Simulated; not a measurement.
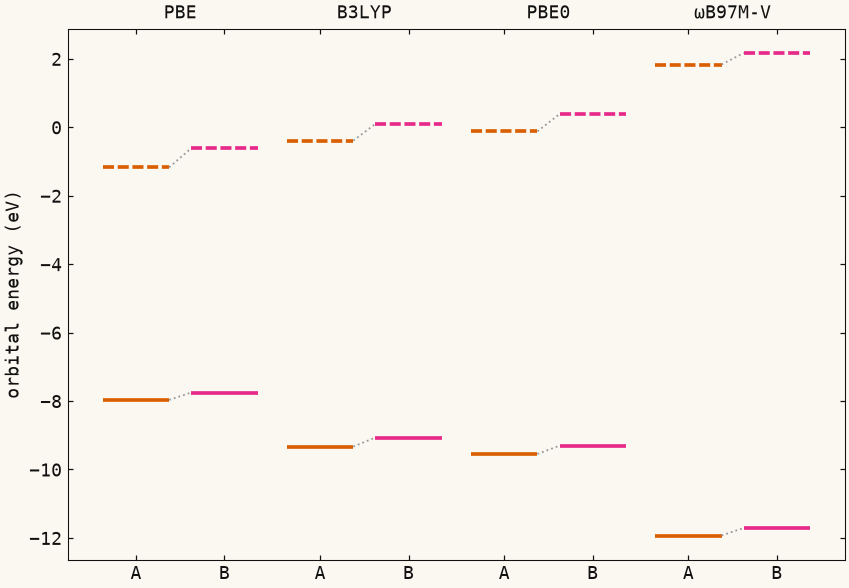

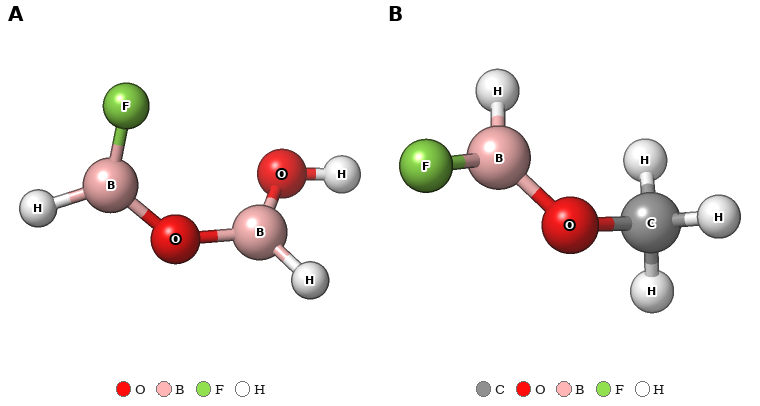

One change: A, B₂H₃O₂F (SMILES OBOBF), becomes B, CH₄BFO (SMILES COBF). BH₂O (bound through B) on O is replaced by CH₃. HOMO (solid) and LUMO (dashed) computed in def2-TZVPP at PBE0-D4/def2-TZVP geometries, both minima by their frequencies, gas phase. Empty levels above zero depend strongly on the basis.

Question: What does the change do to HOMO and LUMO?

Answer: PBE: the HOMO rises by 0.22 eV, the LUMO rises by 0.56 eV, and the separation goes from 6.80 to 7.14 eV. B3LYP: the HOMO rises by 0.27 eV, the LUMO rises by 0.49 eV, and the separation goes from 8.94 to 9.16 eV. PBE0: the HOMO rises by 0.24 eV, the LUMO rises by 0.50 eV, and the separation goes from 9.43 to 9.69 eV. ωB97M-V: the HOMO rises by 0.22 eV, the LUMO rises by 0.34 eV, and the separation goes from 13.76 to 13.88 eV.

Question: Do the functionals agree on the effect?

Answer: They agree on the direction for both levels; the HOMO shift lies between 0.22 and 0.27 eV and the LUMO shift between 0.34 and 0.56 eV, while the separations themselves differ by up to 7.0 eV between functionals.

Caveats: one conformer of each flexible molecule.
